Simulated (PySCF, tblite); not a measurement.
# 2-propyne-1-thiol (C₃H₄S): isotopologues and vibrational averages

Aim: rotational constants, zero-point energies and shieldings of isotopologues of 2-propyne-1-thiol (C₃H₄S) (`C#CCS`).

Computed with tblite 0.8.0 (tight binding) and PySCF 2.14.0 (DFT, with response routines of our own); each step states its level. Atoms count from 0 throughout.

## 1. The molecule as given

8 atoms, charge 0, multiplicity 1; geometry from: force field or distance geometry start.

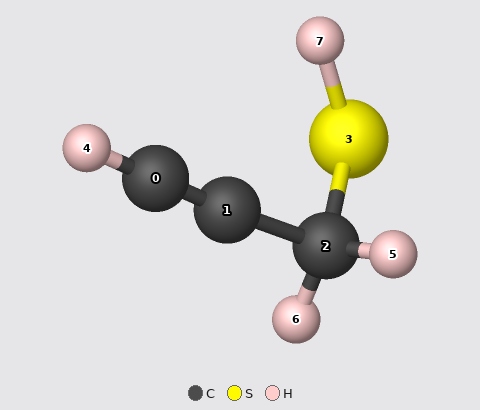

The starting geometry (carbon dark grey, sulfur yellow, hydrogen pink), atoms numbered.

## 2. GFN2-xTB relaxation, lowest of a short conformer search

What the job is given:

```
{"job": {"xc": "GFN2-xTB", "basis": "xTB", "kind": "relax"}, "charge": 0, "multiplicity": 1}
C     -2.030800     2.479600    -0.801200
C     -1.007000     1.998500    -0.633400
C      0.364000     1.340500    -0.310800
S      0.639800     1.639900     1.430700
H     -3.012700     2.943000    -0.961700
H      0.261500     0.279700    -0.519500
H      1.073300     1.929000    -0.936500
H     -0.623600     1.625200     2.082300
```

Started as:

```bash
$ OMP_NUM_THREADS=1 python ens_run.py task.json out
```

This one command runs the whole study; its stages follow in the order run.

Log:

```text
step      E/eV     max force
  0    -315.56740    9.191
  1    -314.27882   17.076
  2    -316.01425    3.799
  3    -316.11506    2.944
  4    -316.16556    0.612
  5    -316.19172    0.526
  6    -316.20662    0.543
  7    -316.21859    0.358
  8    -316.22422    0.213
  9    -316.22738    0.177
 10    -316.22996    0.174
 11    -316.23159    0.148
 12    -316.23254    0.089
 13    -316.23320    0.079
 14    -316.23385    0.110
 15    -316.23453    0.101
 16    -316.23511    0.073
 17    -316.23555    0.082
 18    -316.23593    0.066
 19    -316.23626    0.068
 20    -316.23658    0.063
 21    -316.23700    0.113
 22    -316.23772    0.159
 23    -316.23885    0.175
 24    -316.24013    0.133
 25    -316.24126    0.095
 26    -316.24201    0.085
 27    -316.24267    0.114
 28    -316.24367    0.120
 29    -316.24446    0.081
 30    -316.24484    0.061
 31    -316.24502    0.064
 32    -316.24530    0.063
 33    -316.24587    0.079
 34    -316.24670    0.078
 35    -316.24729    0.047
 36    -316.24750    0.040
 37    -316.24765    0.046
 38    -316.24782    0.039
 39    -316.24796    0.027
 40    -316.24803    0.025
 41    -316.24806    0.020
 42    -316.24809    0.016
 43    -316.24813    0.014
 44    -316.24815    0.008
 45    -316.24815    0.009
 46    -316.24816    0.008
 47    -316.24817    0.009
 48    -316.24819    0.013
 49    -316.24821    0.013
 50    -316.24823    0.010
 51    -316.24823    0.008
 52    -316.24824    0.008
 53    -316.24825    0.007
 54    -316.24825    0.005
 55    -316.24826    0.002
```

The energy fell by 0.681 eV, and the atoms moved 0.18 Å (root mean square).

## 3. Tight optimisation and Hessian

What the job is given:

```
{"job": {"xc": "PBE0", "basis": "pcSseg-1", "grid": 2, "temperatures": [100, 400], "kind": "geom"}, "charge": 0, "multiplicity": 1}
C     -2.084654     2.525771    -0.854931
C     -1.023390     2.018980    -0.630624
C      0.237208     1.423020    -0.278730
S      0.703557     1.804673     1.465271
H     -3.008032     2.964626    -1.088400
H      0.206330     0.337574    -0.390090
H      1.046461     1.834416    -0.883484
H     -0.412940     1.326337     2.010936
```

Log:

```text
step   0  E = -14000.7647330 eV  max force = 0.67045
step   1  E = -14000.7915329 eV  max force = 0.43954
step   2  E = -14000.7943172 eV  max force = 0.33007
step   3  E = -14000.7970118 eV  max force = 0.05259
step   4  E = -14000.7972885 eV  max force = 0.06348
step   5  E = -14000.7973314 eV  max force = 0.01870
step   6  E = -14000.7973340 eV  max force = 0.02294
step   7  E = -14000.7973466 eV  max force = 0.00122
step   8  E = -14000.7973466 eV  max force = 0.00122
step   9  E = -14000.7973471 eV  max force = 0.00005
harmonic wavenumbers (cm-1): 172.8 222.2 350.0 469.1 699.8 708.2 716.7 794.6 977.7 1010.2 1212.6 1276.3 1448.8 2242.9 2716.6 3075.1 3124.6 3486.4
```

It took 3.4 min on 1 thread of Intel Xeon Platinum 8488C, shared host; peak memory 0.52 GiB.

## 4. Displacements along the modes, parent

What the job is given:

```
{"job": {"xc": "PBE0", "basis": "pcSseg-1", "grid": 2, "temperatures": [100, 400], "kind": "vib", "mass_numbers": [12, 12, 12, 32, 1, 1, 1, 1]}, "charge": 0, "multiplicity": 1}
C     -2.103799     2.536423    -0.916724
C     -1.049083     2.047823    -0.611386
C      0.211537     1.442403    -0.236614
S      0.754879     1.809860     1.473943
H     -3.036984     2.976516    -1.187231
H      0.174410     0.358220    -0.387015
H      1.017927     1.824687    -0.872622
H     -0.304347     1.239465     2.087596
```

Log:

```text
mode    cm-1    km/mol   phi_rrr   E(+)/cm-1  E(-)/cm-1
  1    172.82     2.49       5.5      32.94      32.48
  2    222.17    17.86     -16.5      65.09      66.24
  3    349.98    20.24       0.2      64.33      64.36
  4    469.13     9.62      -8.8      84.30      84.95
  5    699.83     2.24      92.2     129.61     122.91
  6    708.20    43.47       7.2     135.22     134.58
  7    716.71    52.75      -4.1     135.02     135.25
  8    794.59     1.10     -66.3     141.37     146.12
  9    977.68     8.13    -157.6     170.53     181.83
 10   1010.20     4.59     -30.5     180.96     183.17
 11   1212.60     5.66       8.0     219.20     218.61
 12   1276.32    13.58      30.6     231.70     229.53
 13   1448.82     7.30     -76.4     258.14     263.67
 14   2242.89     0.84     464.8     421.07     387.64
 15   2716.55     1.52    1592.7     550.56     436.32
 16   3075.06     4.50    1346.2     604.58     507.80
 17   3124.57     0.83     -89.6     562.16     568.59
 18   3486.42    81.15   -1866.1     565.61     699.59
```

It took 3.2 min on 1 thread of Intel Xeon Platinum 8488C, shared host; peak memory 0.52 GiB.

## 5. Displacements along the modes, 2H at atom 6

What the job is given:

```
{"job": {"xc": "PBE0", "basis": "pcSseg-1", "grid": 2, "temperatures": [100, 400], "kind": "vib", "mass_numbers": [12, 12, 12, 32, 1, 1, 2, 1]}, "charge": 0, "multiplicity": 1}
C     -2.103799     2.536423    -0.916724
C     -1.049083     2.047823    -0.611386
C      0.211537     1.442403    -0.236614
S      0.754879     1.809860     1.473943
H     -3.036984     2.976516    -1.187231
H      0.174410     0.358220    -0.387015
H      1.017927     1.824687    -0.872622
H     -0.304347     1.239465     2.087596
```

Log:

```text
mode    cm-1    km/mol   phi_rrr   E(+)/cm-1  E(-)/cm-1
  1    171.86     2.35       5.0      32.69      32.27
  2    222.09    18.03     -16.6      65.53      66.69
  3    331.51    17.78      -2.1      60.89      61.00
  4    468.31     9.99      -7.2      84.21      84.75
  5    638.85     7.45     -59.1     113.20     117.50
  6    708.17    43.18       6.9     135.18     134.56
  7    714.81    42.23      -1.7     135.59     135.79
  8    767.11     4.42      80.9     141.25     135.44
  9    867.60     1.32      51.6     158.17     154.46
 10    965.97     7.21      31.9     175.45     173.12
 11   1056.03     6.21     -72.1     187.62     192.81
 12   1219.84    16.01     -43.3     219.20     222.36
 13   1310.97     7.49      39.3     238.05     235.19
 14   2241.36     0.90    -436.9     388.32     419.75
 15   2278.00     0.85   -1174.4     370.73     455.08
 16   2716.74     1.54   -1592.6     436.36     550.59
 17   3099.73     4.04    1982.9     634.79     492.48
 18   3486.41    81.12   -1866.1     565.61     699.59
```

Run time: 3.3 min. Hardware: 1 thread of Intel Xeon Platinum 8488C, shared host; peak memory 0.52 GiB.

## 6. Displacements along the modes, 2H at atom 5

What the job is given:

```
{"job": {"xc": "PBE0", "basis": "pcSseg-1", "grid": 2, "temperatures": [100, 400], "kind": "vib", "mass_numbers": [12, 12, 12, 32, 1, 2, 1, 1]}, "charge": 0, "multiplicity": 1}
C     -2.103799     2.536423    -0.916724
C     -1.049083     2.047823    -0.611386
C      0.211537     1.442403    -0.236614
S      0.754879     1.809860     1.473943
H     -3.036984     2.976516    -1.187231
H      0.174410     0.358220    -0.387015
H      1.017927     1.824687    -0.872622
H     -0.304347     1.239465     2.087596
```

Log:

```text
mode    cm-1    km/mol   phi_rrr   E(+)/cm-1  E(-)/cm-1
  1    171.97     2.47       5.0      32.72      32.29
  2    221.29    17.60     -16.5      64.96      66.13
  3    333.30    18.16       3.6      61.41      61.11
  4    468.24     9.53       7.5      84.75      84.19
  5    692.56     4.75     -44.9     123.45     126.74
  6    699.87     3.88      67.0     128.71     123.83
  7    709.36    41.26       3.7     134.20     133.85
  8    716.92    48.09       6.8     135.45     135.03
  9    874.37     2.35     -57.7     155.42     159.55
 10    975.63    12.33      83.4     179.15     173.13
 11   1029.45     8.69     130.4     190.16     180.78
 12   1250.08     7.02       2.3     226.22     226.07
 13   1297.02     5.67      44.8     235.70     232.46
 14   2240.81     0.92    -422.4     388.73     419.11
 15   2277.44     2.42   -1160.1     371.00     454.34
 16   2716.56     1.52    1592.7     550.56     436.32
 17   3101.95     1.01   -1964.5     493.61     634.57
 18   3486.42    81.14   -1866.1     565.61     699.59
```

It took 3.2 min on 1 thread of Intel Xeon Platinum 8488C, shared host; peak memory 0.52 GiB.

## 7. Displacements along the modes, 33S at atom 3, 2H at atom 6

What the job is given:

```
{"job": {"xc": "PBE0", "basis": "pcSseg-1", "grid": 2, "temperatures": [100, 400], "kind": "vib", "mass_numbers": [12, 12, 12, 33, 1, 1, 2, 1]}, "charge": 0, "multiplicity": 1}
C     -2.103799     2.536423    -0.916724
C     -1.049083     2.047823    -0.611386
C      0.211537     1.442403    -0.236614
S      0.754879     1.809860     1.473943
H     -3.036984     2.976516    -1.187231
H      0.174410     0.358220    -0.387015
H      1.017927     1.824687    -0.872622
H     -0.304347     1.239465     2.087596
```

Log:

```text
mode    cm-1    km/mol   phi_rrr   E(+)/cm-1  E(-)/cm-1
  1    171.37     2.28       5.0      32.55      32.13
  2    221.76    18.05     -16.7      65.72      66.90
  3    331.50    17.77      -2.1      60.89      61.00
  4    466.95     9.84      -7.5      83.96      84.52
  5    637.08     7.62     -59.4     112.86     117.19
  6    708.16    43.17       6.8     135.17     134.55
  7    714.81    42.23      -1.7     135.59     135.79
  8    766.17     4.37      78.8     141.01     135.35
  9    867.59     1.32      51.6     158.17     154.46
 10    965.61     7.21      32.9     175.43     173.02
 11   1055.62     6.20     -73.3     187.51     192.78
 12   1219.76    16.01     -43.5     219.18     222.35
 13   1310.96     7.49      39.3     238.05     235.18
 14   2241.36     0.90    -436.9     388.32     419.75
 15   2278.00     0.85   -1174.4     370.73     455.08
 16   2715.48     1.54   -1591.5     436.17     550.32
 17   3099.73     4.04    1982.9     634.79     492.48
 18   3486.41    81.12   -1866.1     565.61     699.59
```

Wall time 3.2 min (1 thread of Intel Xeon Platinum 8488C, shared host); peak memory 0.52 GiB.

## 8. Displacements along the modes, 33S at atom 3

What the job is given:

```
{"job": {"xc": "PBE0", "basis": "pcSseg-1", "grid": 2, "temperatures": [100, 400], "kind": "vib", "mass_numbers": [12, 12, 12, 33, 1, 1, 1, 1]}, "charge": 0, "multiplicity": 1}
C     -2.103799     2.536423    -0.916724
C     -1.049083     2.047823    -0.611386
C      0.211537     1.442403    -0.236614
S      0.754879     1.809860     1.473943
H     -3.036984     2.976516    -1.187231
H      0.174410     0.358220    -0.387015
H      1.017927     1.824687    -0.872622
H     -0.304347     1.239465     2.087596
```

Log:

```text
mode    cm-1    km/mol   phi_rrr   E(+)/cm-1  E(-)/cm-1
  1    172.33     2.42      -5.4      32.35      32.80
  2    221.84    17.88     -16.6      65.29      66.45
  3    349.97    20.23       0.2      64.33      64.36
  4    467.68     9.49       9.0      84.70      84.03
  5    697.75     3.01      95.1     129.33     122.42
  6    708.20    43.50       7.3     135.22     134.58
  7    716.52    52.09      -3.1     135.27     135.43
  8    794.28     1.07     -65.4     141.36     146.05
  9    977.59     8.13     156.9     181.79     170.53
 10   1009.73     4.59      30.9     183.10     180.85
 11   1212.43     5.63       8.1     219.17     218.58
 12   1276.24    13.60      30.7     231.69     229.51
 13   1448.81     7.30     -76.4     258.14     263.67
 14   2242.89     0.84     464.8     421.07     387.64
 15   2715.29     1.52    1591.6     550.29     436.13
 16   3075.06     4.50    1346.2     604.58     507.80
 17   3124.57     0.83     -89.6     562.16     568.59
 18   3486.42    81.15   -1866.1     565.61     699.59
```

Wall time 3.6 min (1 thread of Intel Xeon Platinum 8488C, shared host); peak memory 0.53 GiB.

## 9. Displacements along the modes, 2H at atom 4

What the job is given:

```
{"job": {"xc": "PBE0", "basis": "pcSseg-1", "grid": 2, "temperatures": [100, 400], "kind": "vib", "mass_numbers": [12, 12, 12, 32, 2, 1, 1, 1]}, "charge": 0, "multiplicity": 1}
C     -2.103799     2.536423    -0.916724
C     -1.049083     2.047823    -0.611386
C      0.211537     1.442403    -0.236614
S      0.754879     1.809860     1.473943
H     -3.036984     2.976516    -1.187231
H      0.174410     0.358220    -0.387015
H      1.017927     1.824687    -0.872622
H     -0.304347     1.239465     2.087596
```

Log:

```text
mode    cm-1    km/mol   phi_rrr   E(+)/cm-1  E(-)/cm-1
  1    165.32     2.03       4.7      31.13      30.75
  2    218.80    17.38      16.6      67.33      66.15
  3    336.02    23.96      -1.8      61.69      61.78
  4    451.16    15.32      -8.9      81.17      81.84
  5    557.63    17.79      -7.4     102.59     103.21
  6    570.88    14.61       9.2     104.84     104.13
  7    700.77    11.46    -106.7     122.58     130.30
  8    794.00     0.61      66.0     146.02     141.29
  9    967.07     7.11    -175.2     168.00     180.57
 10   1008.35     6.07      28.1     182.81     180.76
 11   1212.42     5.34      -8.0     218.58     219.17
 12   1275.84    12.99     -31.1     229.43     231.63
 13   1448.74     7.28      76.4     263.66     258.13
 14   2081.11     2.26     371.3     388.41     361.69
 15   2716.55     1.59   -1592.0     436.34     550.54
 16   2730.12    50.20     609.3     514.94     471.14
 17   3075.08     4.64   -1346.1     507.80     604.58
 18   3124.57     0.84     -89.8     562.16     568.59
```

It took 3.3 min on 1 thread of Intel Xeon Platinum 8488C, shared host; peak memory 0.53 GiB.

## 10. Vibrational averages by isotopologue

What the job is given:

```
{"job": {"xc": "PBE0", "basis": "pcSseg-1", "grid": 2, "temperatures": [100, 400], "kind": "iso"}, "charge": 0, "multiplicity": 1}
C     -2.103799     2.536423    -0.916724
C     -1.049083     2.047823    -0.611386
C      0.211537     1.442403    -0.236614
S      0.754879     1.809860     1.473943
H     -3.036984     2.976516    -1.187231
H      0.174410     0.358220    -0.387015
H      1.017927     1.824687    -0.872622
H     -0.304347     1.239465     2.087596
```

Log:

```text
parent
  Be/MHz 22887.276 3006.639 2739.728
  B0/MHz 22792.001 2997.446 2727.336
  ZPE/cm-1 12352.3
  <sigma>(0 K)/ppm 104.486 96.714 164.228 519.683 28.736 27.417 28.032 28.726
2H at atom 6
  Be/MHz 20203.905 2995.972 2705.339
  B0/MHz 20112.021 2986.759 2693.112
  ZPE/cm-1 11632.7
  <sigma>(0 K)/ppm 104.478 96.731 164.457 520.406 28.740 27.429 28.177 28.739
2H at atom 5
  Be/MHz 20129.161 2993.106 2706.449
  B0/MHz 20037.179 2984.201 2694.233
  ZPE/cm-1 11631.6
  <sigma>(0 K)/ppm 104.480 96.731 164.469 520.890 28.741 27.562 28.044 28.741
33S at atom 3, 2H at atom 6
  Be/MHz 20145.404 2960.017 2675.027
  B0/MHz 20054.237 2950.879 2662.951
  ZPE/cm-1 11629.2
  <sigma>(0 K)/ppm 104.479 96.731 164.459 520.431 28.740 27.429 28.177 28.739
33S at atom 3
  Be/MHz 22822.752 2970.39 2708.743
  B0/MHz 22728.279 2961.268 2696.503
  ZPE/cm-1 12348.8
  <sigma>(0 K)/ppm 104.488 96.714 164.231 519.709 28.736 27.417 28.032 28.727
2H at atom 4
  Be/MHz 22073.549 2825.5 2577.809
  B0/MHz 21992.261 2817.332 2566.722
  ZPE/cm-1 11717.2
  <sigma>(0 K)/ppm 104.831 97.274 164.249 519.692 28.884 27.419 28.034 28.727
```

Rotational constants (MHz) at equilibrium and in the ground state:

```
               isotopologue                       Be                       B0  zero-point change (cm⁻¹)
                     parent  22887.3, 3006.6, 2739.7  22792.0, 2997.4, 2727.3                       0.0
               2H at atom 6  20203.9, 2996.0, 2705.3  20112.0, 2986.8, 2693.1                    -719.6
               2H at atom 5  20129.2, 2993.1, 2706.4  20037.2, 2984.2, 2694.2                    -720.7
33S at atom 3, 2H at atom 6  20145.4, 2960.0, 2675.0  20054.2, 2950.9, 2663.0                    -723.1
              33S at atom 3  22822.8, 2970.4, 2708.7  22728.3, 2961.3, 2696.5                      -3.5
               2H at atom 4  22073.5, 2825.5, 2577.8  21992.3, 2817.3, 2566.7                    -635.0
```

Shieldings of the first species (ppm): at equilibrium, the vibrational parts at 0 K, and the averages:

```
atom  equilibrium  anharmonic  harmonic     0 K   100 K   400 K
  C0       107.51       -0.03     -3.00  104.49  104.44  103.51
  C1       100.43       -0.08     -3.64   96.71   96.68   95.77
  C2       167.69       -1.36     -2.10  164.23  164.20  164.08
  S3       550.56        4.01    -34.88  519.68  519.20  513.99
  H4        29.38        0.19     -0.84   28.74   28.73   28.68
  H5        28.07       -0.16     -0.49   27.42   27.42   27.42
  H6        28.71       -0.17     -0.52   28.03   28.03   27.97
  H7        29.23        0.25     -0.76   28.73   28.72   28.62
```

Isotope effects on the shieldings at 0 K (ppb; positive means more shielded):

```
atom  2H at atom 6  2H at atom 5  33S at atom 3, 2H at atom 6  33S at atom 3  2H at atom 4
  C0            -9            -7                           -7              2           344
  C1            16            17                           16              0           560
  C2           228           240                          230              2            21
  S3           723          1207                          748             25             9
  H4             4             5                            4              0           148
  H5            12           145                           12              0             2
  H6           144            12                          144              0             2
  H7            13            15                           13              0             1
```

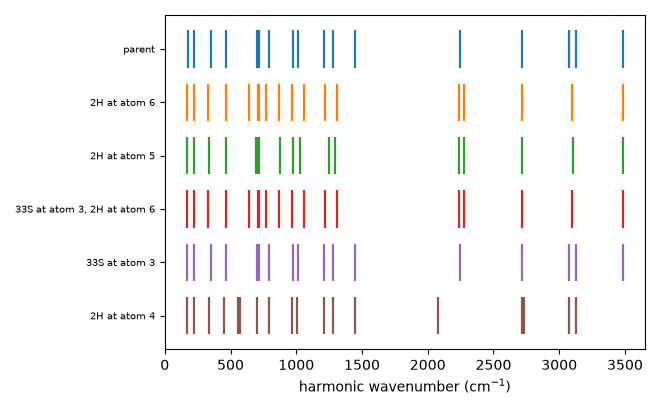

Harmonic wavenumbers of each isotopologue.

## 11. Results

```
                  quantity                        value
               point group                           C1
   B0 of the first species  22792.0, 2997.4, 2727.3 MHz
         zero-point energy                   12352 cm⁻¹
zero-point change of σ(S3)                   -30.87 ppm
```

**Reading.** Zero-point motion changes the shielding of S3 most, by -30.87 ppm. The largest secondary isotope effect is 1207 ppb on S3, 2 bonds from the change (2H at atom 5). The job flags a low mode; perturbation theory is less sure for low modes. Internal rotors are held in one well.
